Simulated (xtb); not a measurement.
## Frequency calculation of C2H7ClSn (part 1 of 2)

C2H7ClSn, SMILES C[CH2][SnH2][Cl], computed with GFN2-xTB (xtb 6.7.1).

The geometry was optimised with GFN2-xTB.

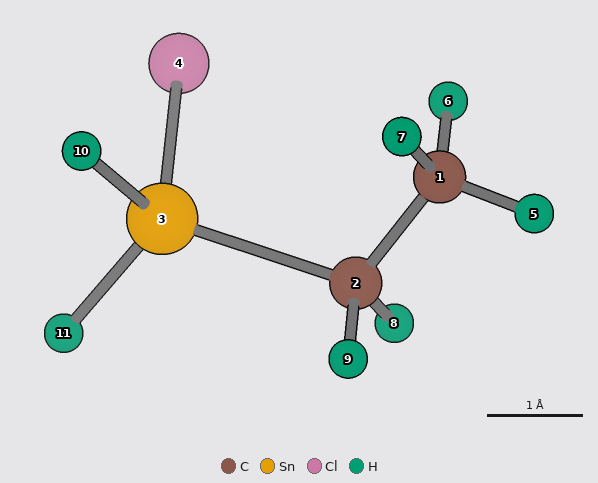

*The input geometry (ball-and-stick view, seen at a tilt; atoms are numbered from 1 in the order of the input). Sticks mark near contacts.*

### Input (mol.xyz)
```
11

C     -0.099685     1.512373     0.209069
C      0.034852     0.377569    -0.782661
Sn     0.219593    -1.584535     0.191689
Cl    -1.677880    -1.902122     1.461813
H     -0.197925     2.457021    -0.324338
H     -0.979874     1.383249     0.834831
H      0.773761     1.578003     0.854453
H     -0.840775     0.321145    -1.427247
H      0.909987     0.515963    -1.413009
H      1.537781    -1.738078     1.270270
H      0.320184    -2.920598    -0.874859
```

### File .CHRG
```
0
```

### File .UHF
```
0
```

### File detailed.inp
```
$hess
   step=0.05
$end
```

Run as:
```bash
xtb mol.xyz --gfn 2 -I detailed.inp --hess > run.log
```

### The program's output
```
* xtb version 6.7.1
   ID    Z sym.   atoms
    1    6 C      1, 2
    2   50 Sn     3
    3   17 Cl     4
    4    1 H      5-11

           -------------------------------------------------
          |                Calculation Setup                |
           -------------------------------------------------

          program call               : xtb mol.xyz --gfn 2 -I detailed.inp --hess
          coordinate file            : mol.xyz
          omp threads                :                     1

           -------------------------------------------------
          |                 G F N 2 - x T B                 |
           -------------------------------------------------

      * Hamiltonian:
        H0-scaling (s, p, d)           1.850000    2.230000    2.230000
        zeta-weighting                 0.500000
      * Dispersion:
        s8                             2.700000
        a1                             0.520000
        a2                             5.000000
        s9                             5.000000
      * Repulsion:
        kExp                           1.500000    1.000000
        rExp                           1.000000
      * Coulomb:
        alpha                          2.000000
        third order                    shell-resolved
        anisotropic                    true
        a3                             3.000000
        a5                             4.000000
        cn-shift                       1.200000
        cn-exp                         4.000000
        max-rad                        5.000000

          ...................................................
          :                      SETUP                      :
          :.................................................:
          :  # basis functions                  35          :
          :  # atomic orbitals                  33          :
          :  # shells                           17          :
          :  # electrons                        26          :
          :  max. iterations                   250          :
          :  Hamiltonian                  GFN2-xTB          :
          :  restarted?                      false          :
          :  GBSA solvation                  false          :
          :  PC potential                    false          :
          :  electronic temp.          300.0000000     K    :
          :  accuracy                    1.0000000          :
          :  -> integral cutoff          0.2500000E+02      :
          :  -> integral neglect         0.1000000E-07      :
          :  -> SCF convergence          0.1000000E-05 Eh   :
          :  -> wf. convergence          0.1000000E-03 e    :
          :  Broyden damping             0.4000000          :
          :  net charge                          0          :
          :  unpaired electrons                  0          :
          ...................................................

 iter      E             dE          RMSdq      gap      omega  full diag
   1    -14.4116225 -0.144116E+02  0.472E+00    5.02       0.0  T
   2    -14.3991724  0.124501E-01  0.116E+01    4.91       1.0  T
   3    -14.5455847 -0.146412E+00  0.824E+00    4.93       1.0  T
   4    -14.5978142 -0.522295E-01  0.328E+00    4.82       1.0  T
   5    -14.6173407 -0.195265E-01  0.765E-01    4.75       1.0  T
   6    -14.6173511 -0.104165E-04  0.760E-01    4.75       1.0  T
   7    -14.6181376 -0.786484E-03  0.189E-01    4.78       1.0  T
   8    -14.6181727 -0.351206E-04  0.547E-02    4.79       1.0  T
   9    -14.6181752 -0.243652E-05  0.232E-02    4.78       1.3  T
  10    -14.6181761 -0.977528E-06  0.103E-02    4.78       2.9  T
  11    -14.6181764 -0.317460E-06  0.585E-03    4.78       5.1  T
  12    -14.6181766 -0.120407E-06  0.211E-03    4.78      14.3  T
  13    -14.6181766 -0.704826E-08  0.153E-03    4.78      19.7  T
  14    -14.6181766 -0.326229E-08  0.657E-04    4.78      45.9  T
  15    -14.6181766 -0.748202E-09  0.403E-04    4.78      74.8  T

   *** convergence criteria satisfied after 15 iterations ***

         #    Occupation            Energy/Eh            Energy/eV
      -------------------------------------------------------------
         1        2.0000           -1.0419335             -28.3525
       ...           ...                  ...                  ...
         7        2.0000           -0.4841321             -13.1739
         8        2.0000           -0.4606847             -12.5359
         9        2.0000           -0.4528652             -12.3231
        10        2.0000           -0.4491287             -12.2214
        11        2.0000           -0.4340014             -11.8098
        12        2.0000           -0.4204335             -11.4406
        13        2.0000           -0.4121977             -11.2165 (HOMO)
        14                         -0.2364635              -6.4345 (LUMO)
        15                         -0.1435909              -3.9073
        16                         -0.1286828              -3.5016
        17                         -0.1227131              -3.3392
        18                         -0.0537452              -1.4625
       ...                                ...                  ...
        33                          0.6875039              18.7079
      -------------------------------------------------------------
                  HL-Gap            0.1757342 Eh            4.7820 eV
             Fermi-level           -0.3243306 Eh           -8.8255 eV

 SCC (total)                   0 d,  0 h,  0 min,  0.007 sec
 SCC setup                      ...        0 min,  0.000 sec (  1.226%)
 Dispersion                     ...        0 min,  0.000 sec (  0.770%)
 classical contributions        ...        0 min,  0.000 sec (  0.215%)
 integral evaluation            ...        0 min,  0.001 sec ( 13.543%)
 iterations                     ...        0 min,  0.004 sec ( 57.000%)
 molecular gradient             ...        0 min,  0.002 sec ( 26.036%)
 printout                       ...        0 min,  0.000 sec (  1.122%)

         :::::::::::::::::::::::::::::::::::::::::::::::::::::
         ::                     SUMMARY                     ::
         :::::::::::::::::::::::::::::::::::::::::::::::::::::
         :: total energy             -14.507279172658 Eh    ::
         :: gradient norm              0.000153886855 Eh/a0 ::
         :: HOMO-LUMO gap              4.781970930400 eV    ::
         ::.................................................::
         :: SCC energy               -14.618164404593 Eh    ::
         :: -> isotropic ES            0.005774474540 Eh    ::
         :: -> anisotropic ES          0.002479303607 Eh    ::
         :: -> anisotropic XC          0.005529352542 Eh    ::
         :: -> dispersion             -0.006611089797 Eh    ::
         :: repulsion energy           0.110885231935 Eh    ::
         :: add. restraining           0.000000000000 Eh    ::
         :: total charge              -0.000000000000 e     ::
         :::::::::::::::::::::::::::::::::::::::::::::::::::::

           -------------------------------------------------
          |                Numerical Hessian                |
           -------------------------------------------------
step length          :   0.05000
SCC accuracy         :   0.30000
Hessian scale factor :   1.00000
frozen atoms in %    :   0.00000    0
RMS gradient         :   0.00015
estimated CPU  time      0.01 min

writing file <hessian>.

 projected vibrational frequencies (cm⁻¹)
eigval :       -0.00    -0.00     0.00     0.00     0.00     0.00
eigval :       27.52    91.69   189.27   232.17   312.06   329.18
eigval :      436.38   468.66   531.85   665.25   703.76   949.53
eigval :      994.05  1072.15  1199.68  1221.14  1409.66  1430.60
eigval :     1446.84  1487.94  1495.49  1604.97  2985.35  3001.87
eigval :     3007.49  3023.43  3030.86
           -------------------------------------------------
          |                Property Printout                |
           -------------------------------------------------

    * Orbital Energies and Occupations

         #    Occupation            Energy/Eh            Energy/eV
      -------------------------------------------------------------
         1        2.0000           -1.0419333             -28.3524
         2        2.0000           -0.7878506             -21.4385
         3        2.0000           -0.6270372             -17.0626
         4        2.0000           -0.5809108             -15.8074
         5        2.0000           -0.5214422             -14.1892
         6        2.0000           -0.5049440             -13.7402
         7        2.0000           -0.4841338             -13.1740
         8        2.0000           -0.4606864             -12.5359
         9        2.0000           -0.4528646             -12.3231
        10        2.0000           -0.4491288             -12.2214
        11        2.0000           -0.4340017             -11.8098
        12        2.0000           -0.4204337             -11.4406
        13        2.0000           -0.4121981             -11.2165 (HOMO)
        14                         -0.2364642              -6.4345 (LUMO)
        15                         -0.1435896              -3.9073
        16                         -0.1286813              -3.5016
        17                         -0.1227124              -3.3392
        18                         -0.0537441              -1.4625
        19                         -0.0320482              -0.8721
        20                          0.0351540               0.9566
        21                          0.0352268               0.9586
        22                          0.0382187               1.0400
        23                          0.0399547               1.0872
        24                          0.0570729               1.5530
       ...                                ...                  ...
        33                          0.6875046              18.7080
      -------------------------------------------------------------
                  HL-Gap            0.1757340 Eh            4.7820 eV
             Fermi-level           -0.3243311 Eh           -8.8255 eV

     #   Z          covCN         q      C6AA      α(0)
     1   6 C        3.789    -0.098    22.375     6.737
     2   6 C        3.697    -0.075    22.110     6.726
     3  50 Sn       3.569     0.201   325.566    32.970
     4  17 Cl       0.809    -0.215   105.828    15.737
     5   1 H        0.925     0.042     2.418     2.432
     6   1 H        0.925     0.047     2.363     2.404
     7   1 H        0.925     0.037     2.483     2.464
     8   1 H        0.926     0.043     2.415     2.430
     9   1 H        0.926     0.036     2.497     2.471
    10   1 H        0.924    -0.007     3.191     2.794
    11   1 H        0.924    -0.012     3.267     2.827
```

Run time: the xtb run behind this (11 atoms in its input) took 0.45 s on one thread of Intel Xeon at 2.7 GHz. The host was shared with other jobs.
